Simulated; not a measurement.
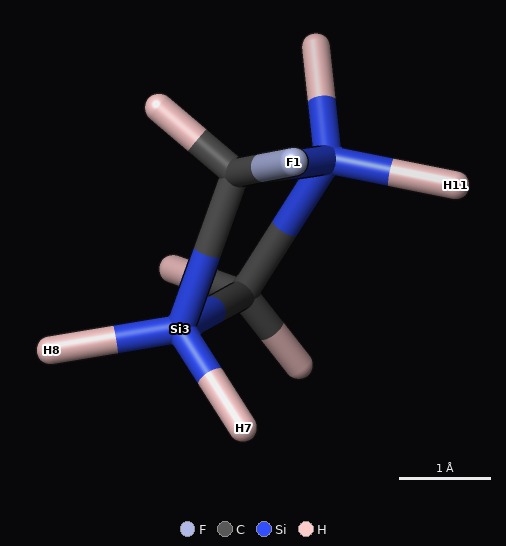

Figure 1. The structure as given in the input (stick view, seen at an oblique angle; atoms are numbered from 1 in the order of the input). Bond lengths as drawn: C–F 1.40 Å, C–H 1.09 to 1.11 Å, C–Si 1.88 to 1.92 Å and H–Si 1.45 Å.

Molecular dynamics, with input and output: C2H7FSi2 (part 1 of 2)

- system: C2H7FSi2, SMILES FC1[SiH2]C[SiH2]1
- method: RKS PBE0/STO-3G

One setting was made poor on purpose. It belongs to a series of runs on one base structure; here: dynamics from the start. Figures and captions count atoms from 1; the log counts them from 0 in places.

## The input
```yaml
crystal:
  periodic: [false, false, false]
  atoms:
    - { symbol: F, position_ang: [1.261219, 1.006566, 1.983796] }
    - { symbol: C, position_ang: [0.187108, 0.554109, 1.204857] }
    - { symbol: Si, position_ang: [0.195747, -1.238818, 0.509163] }
    - { symbol: C, position_ang: [-0.408895, -0.558763, -1.139925] }
    - { symbol: Si, position_ang: [-0.035371, 1.203972, -0.591492] }
    - { symbol: H, position_ang: [-0.758489, 0.71798, 1.767613] }
    - { symbol: H, position_ang: [1.527693, -1.793551, 0.420198] }
    - { symbol: H, position_ang: [-0.670901, -2.191822, 1.169299] }
    - { symbol: H, position_ang: [0.138794, -0.903025, -2.019091] }
    - { symbol: H, position_ang: [-1.472243, -0.737532, -1.313196] }
    - { symbol: H, position_ang: [1.196667, 1.706463, -1.156649] }
    - { symbol: H, position_ang: [-1.084331, 2.179221, -0.800372] }
basis:
  gaussian: { orbitals: STO-3G }
hamiltonian:
  xc: pbe0
md:
  timestep: 4.0
  n_steps: 40
  ensemble: nve
  temperature: 300.0
  initial_velocities: maxwell_boltzmann
  seed: 267420
scf:
  lower_state_search: "off"
```

Hardware: 1 thread of Intel Xeon (Sapphire Rapids), 10 GiB of memory available, shared host.

Command:
```bash
dft run input.yaml --threads 1 --pin off --max-ram 2048MiB --backend cpu --events-out ev --progress --plain --runs-dir out
```

## What the program printed
```
Engine: dft, x86_64-unknown-linux-gnu
Functional definition: PBE0
  parameter a = 0.25
  parameter kappa = 0.804
  parameter beta = 0.06672455060314922
  exchange = (1 - a)*pbe_x(kappa = kappa, mu = beta*pi^2/3) + a*exact_x
  correlation = pbe_c(beta = beta)
these checks for a lower state are left out or cut short: stability, starts, cluster_reference, orbital_swaps, neighbouring_geometries, increment
557 factors; integrals over basis functions are off by at most 1.2e-5 eV
mean field evaluation 1: about -20400.4125 eV, gradient 2.1e1 eV
mean field evaluation 2: about -20400.9447 eV, gradient 1.7e1 eV
mean field evaluation 4: about -20401.8851 eV, gradient 5.9e-1 eV
mean field evaluation 8: about -20401.8456 eV, gradient 2.9e-2 eV
mean field -20401.84564648 eV, -749.7539986405 hartree, gradient 2.3e-6 eV, S^2 0.000000; 0 other end points of the search recorded, 0 dependent functions left out
the calculation of the forces begins
reference -20401.84566312 eV, -749.7539992519 hartree; 28, 28 occupied and 12, 12 virtual orbitals, 557 factors
md step     0: t =     0.00 fs  T =   300.0 K  F+E_penalty+E_count = -20401.84564648 eV  E_kin = 0.387780 eV  conserved = -20401.45786648 eV  (12 SCF iters)
these checks for a lower state are left out or cut short: stability, starts, cluster_reference, orbital_swaps, neighbouring_geometries, increment
557 factors; integrals over basis functions are off by at most 1.5e-5 eV
mean field evaluation 16: about -20401.3468 eV, gradient 6.7e-2 eV
mean field -20401.29868940 eV, -749.7338983384 hartree, gradient 2.0e-6 eV, S^2 0.000000; 0 other end points of the search recorded, 0 dependent functions left out
[... from here on the field's lines of each further geometry are left out, up to the last ...]
md step     1: t =     4.00 fs  T =   260.0 K  F+E_penalty+E_count = -20401.29868940 eV  E_kin = 0.336044 eV  conserved = -20400.96264588 eV  (18 SCF iters)
md step     2: t =     8.00 fs  T =  6409.7 K  F+E_penalty+E_count = -20397.46734251 eV  E_kin = 8.285117 eV  conserved = -20389.18222565 eV  (18 SCF iters)
md step     3: t =    12.00 fs  T = 28833.9 K  F+E_penalty+E_count = -20383.37247733 eV  E_kin = 37.270708 eV  conserved = -20346.10176896 eV  (35 SCF iters)
md step     4: t =    16.00 fs  T = 28096.1 K  F+E_penalty+E_count = -20382.70734239 eV  E_kin = 36.316971 eV  conserved = -20346.39037103 eV  (30 SCF iters)
md step     5: t =    20.00 fs  T = 33861.0 K  F+E_penalty+E_count = -20386.25238522 eV  E_kin = 43.768774 eV  conserved = -20342.48361083 eV  (25 SCF iters)
md step     6: t =    24.00 fs  T = 2054690.5 K  F+E_penalty+E_count = -20321.57388584 eV  E_kin = 2655.892881 eV  conserved = -17665.68100453 eV  (58 SCF iters)
md step     7: t =    28.00 fs  T = 7606563.6 K  F+E_penalty+E_count = -20355.09660757 eV  E_kin = 9832.244002 eV  conserved = -10522.85260540 eV  (235 SCF iters)
md step     8: t =    32.00 fs  T = 7621171.6 K  F+E_penalty+E_count = -20350.08222475 eV  E_kin = 9851.126354 eV  conserved = -10498.95587093 eV  (265 SCF iters)
md step     9: t =    36.00 fs  T = 7620515.8 K  F+E_penalty+E_count = -20349.57654156 eV  E_kin = 9850.278696 eV  conserved = -10499.29784543 eV  (229 SCF iters)
md step    10: t =    40.00 fs  T = 7620574.6 K  F+E_penalty+E_count = -20349.78089200 eV  E_kin = 9850.354595 eV  conserved = -10499.42629715 eV  (340 SCF iters)
md step    11: t =    44.00 fs  T = 7620273.7 K  F+E_penalty+E_count = -20349.20366324 eV  E_kin = 9849.965732 eV  conserved = -10499.23793111 eV  (205 SCF iters)
md step    12: t =    48.00 fs  T = 7619873.7 K  F+E_penalty+E_count = -20348.48654441 eV  E_kin = 9849.448605 eV  conserved = -10499.03793927 eV  (189 SCF iters)
md step    13: t =    52.00 fs  T = 7620239.9 K  F+E_penalty+E_count = -20349.01820148 eV  E_kin = 9849.922019 eV  conserved = -10499.09618246 eV  (130 SCF iters)
md step    14: t =    56.00 fs  T = 7621279.7 K  F+E_penalty+E_count = -20350.08387881 eV  E_kin = 9851.266038 eV  conserved = -10498.81784087 eV  (110 SCF iters)
md step    15: t =    60.00 fs  T = 7621340.2 K  F+E_penalty+E_count = -20349.44745264 eV  E_kin = 9851.344244 eV  conserved = -10498.10320873 eV  (102 SCF iters)
md step    16: t =    64.00 fs  T = 7621663.7 K  F+E_penalty+E_count = -20349.95783710 eV  E_kin = 9851.762385 eV  conserved = -10498.19545249 eV  (131 SCF iters)
md step    17: t =    68.00 fs  T = 7621579.8 K  F+E_penalty+E_count = -20350.47038093 eV  E_kin = 9851.653931 eV  conserved = -10498.81645038 eV  (169 SCF iters)
md step    18: t =    72.00 fs  T = 7620354.3 K  F+E_penalty+E_count = -20349.12071013 eV  E_kin = 9850.069826 eV  conserved = -10499.05088364 eV  (384 SCF iters)
md step    19: t =    76.00 fs  T = 7619626.8 K  F+E_penalty+E_count = -20348.15293303 eV  E_kin = 9849.129505 eV  conserved = -10499.02342811 eV  (116 SCF iters)
md step    20: t =    80.00 fs  T = 7619458.8 K  F+E_penalty+E_count = -20347.69477133 eV  E_kin = 9848.912396 eV  conserved = -10498.78237519 eV  (115 SCF iters)
md step    21: t =    84.00 fs  T = 7619862.8 K  F+E_penalty+E_count = -20347.71825316 eV  E_kin = 9849.434573 eV  conserved = -10498.28368016 eV  (130 SCF iters)
md step    22: t =    88.00 fs  T = 7620370.0 K  F+E_penalty+E_count = -20348.32635033 eV  E_kin = 9850.090156 eV  conserved = -10498.23619463 eV  (90 SCF iters)
md step    23: t =    92.00 fs  T = 7621315.7 K  F+E_penalty+E_count = -20350.18854665 eV  E_kin = 9851.312536 eV  conserved = -10498.87601037 eV  (309 SCF iters)
md step    24: t =    96.00 fs  T = 7620851.3 K  F+E_penalty+E_count = -20349.87302528 eV  E_kin = 9850.712250 eV  conserved = -10499.16077499 eV  (119 SCF iters)
md step    25: t =   100.00 fs  T = 7620443.4 K  F+E_penalty+E_count = -20349.10906057 eV  E_kin = 9850.185017 eV  conserved = -10498.92404405 eV  (241 SCF iters)
md step    26: t =   104.00 fs  T = 7621225.0 K  F+E_penalty+E_count = -20350.10181398 eV  E_kin = 9851.195413 eV  conserved = -10498.90640136 eV  (175 SCF iters)
md step    27: t =   108.00 fs  T = 7621137.5 K  F+E_penalty+E_count = -20348.81712438 eV  E_kin = 9851.082313 eV  conserved = -10497.73481168 eV  (115 SCF iters)
md step    28: t =   112.00 fs  T = 7621629.8 K  F+E_penalty+E_count = -20349.54028246 eV  E_kin = 9851.718621 eV  conserved = -10497.82166103 eV  (169 SCF iters)
md step    29: t =   116.00 fs  T = 7621005.7 K  F+E_penalty+E_count = -20348.98614183 eV  E_kin = 9850.911875 eV  conserved = -10498.07426652 eV  (136 SCF iters)
md step    30: t =   120.00 fs  T = 7620722.8 K  F+E_penalty+E_count = -20347.79502964 eV  E_kin = 9850.546148 eV  conserved = -10497.24888155 eV  (147 SCF iters)
md step    31: t =   124.00 fs  T = 7620260.1 K  F+E_penalty+E_count = -20347.16837324 eV  E_kin = 9849.948181 eV  conserved = -10497.22019195 eV  (219 SCF iters)
md step    32: t =   128.00 fs  T = 7619852.5 K  F+E_penalty+E_count = -20347.88351941 eV  E_kin = 9849.421275 eV  conserved = -10498.46224479 eV  (202 SCF iters)
md step    33: t =   132.00 fs  T = 7619640.6 K  F+E_penalty+E_count = -20348.07156046 eV  E_kin = 9849.147364 eV  conserved = -10498.92419690 eV  (196 SCF iters)
md step    34: t =   136.00 fs  T = 7619842.7 K  F+E_penalty+E_count = -20348.16207873 eV  E_kin = 9849.408538 eV  conserved = -10498.75354034 eV  (180 SCF iters)
md step    35: t =   140.00 fs  T = 7620202.2 K  F+E_penalty+E_count = -20348.86053176 eV  E_kin = 9849.873266 eV  conserved = -10498.98726577 eV  (141 SCF iters)
md step    36: t =   144.00 fs  T = 7620348.7 K  F+E_penalty+E_count = -20348.99169819 eV  E_kin = 9850.062643 eV  conserved = -10498.92905551 eV  (123 SCF iters)
md step    37: t =   148.00 fs  T = 7620282.0 K  F+E_penalty+E_count = -20348.57781825 eV  E_kin = 9849.976448 eV  conserved = -10498.60137074 eV  (105 SCF iters)
md step    38: t =   152.00 fs  T = 7620398.7 K  F+E_penalty+E_count = -20348.95884523 eV  E_kin = 9850.127294 eV  conserved = -10498.83155151 eV  (115 SCF iters)
the calculation of the forces begins
reference -20347.25799477 eV, -747.7479394410 hartree; 28, 28 occupied and 12, 12 virtual orbitals, 505 factors
md step    39: t =   156.00 fs  T = 7620728.1 K  F+E_penalty+E_count = -20347.25794485 eV  E_kin = 9850.553052 eV  conserved = -10496.70489236 eV  (109 SCF iters)
these checks for a lower state are left out or cut short: stability, starts, cluster_reference, orbital_swaps, neighbouring_geometries, increment
504 factors; integrals over basis functions are off by at most 2.8e-5 eV
mean field evaluation 800: about -20344.8885 eV, gradient 2.0e-1 eV
mean field -20344.89128070 eV, -747.6609643033 hartree, gradient 9.3e-6 eV, S^2 0.000000; 0 other end points of the search recorded, 0 dependent functions left out
the calculation of the forces begins
reference -20344.89133212 eV, -747.6609661929 hartree; 28, 28 occupied and 12, 12 virtual orbitals, 504 factors
md step    40: t =   160.00 fs  T = 7623406.1 K  F+E_penalty+E_count = -20344.89128070 eV  E_kin = 9854.014687 eV  conserved = -10490.87659375 eV  (349 SCF iters)
```

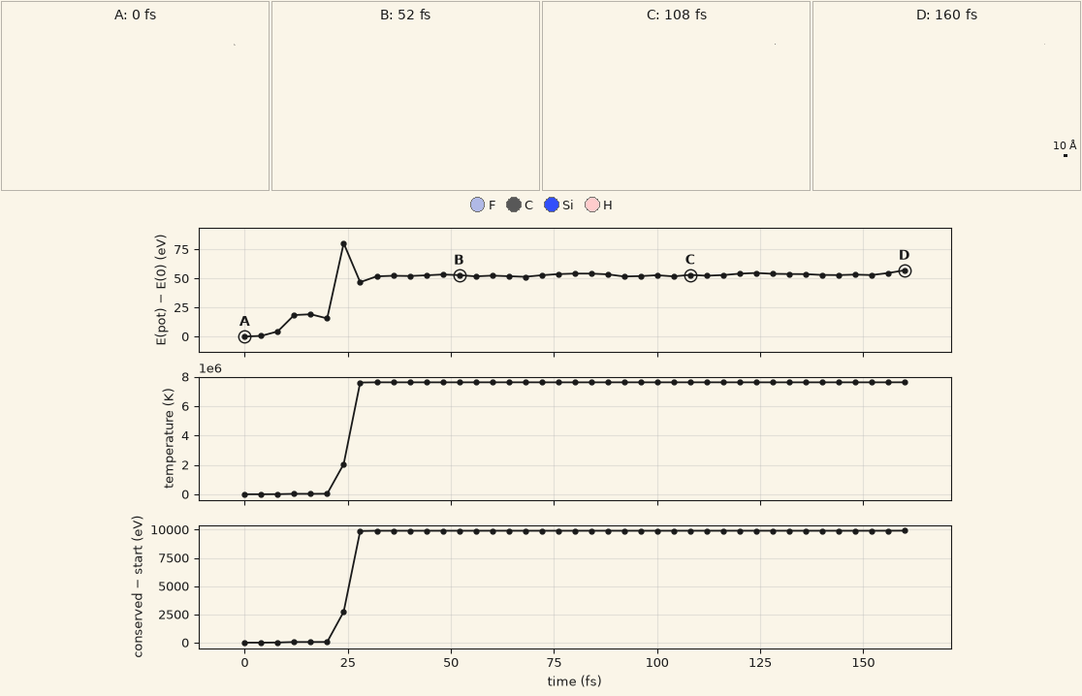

Figure 2. Frames of the molecular dynamics (ball-and-stick, seen on its broad side) above the curves, on which the letters mark them. The trajectory kept here has 41 frames over 160 fs. The temperature starts at 300 K, ranges from 260 to 7623406 K and averages 7620618 K over the second half. The potential energy ends 56.954 eV above its first value. The conserved quantity stays within 9900 eV. After an unweighted best fit of the last frame on the first, the root-mean-square displacement is 497.68 Å, and H9 has moved furthest (1634.17 Å).

The PBE0/STO-3G dynamics run behind this (12 atoms in its input) needed 2.5 min on one thread of Intel Xeon Platinum 8488C (Sapphire Rapids). The machine was shared, so the time is rough. The program was a development build.
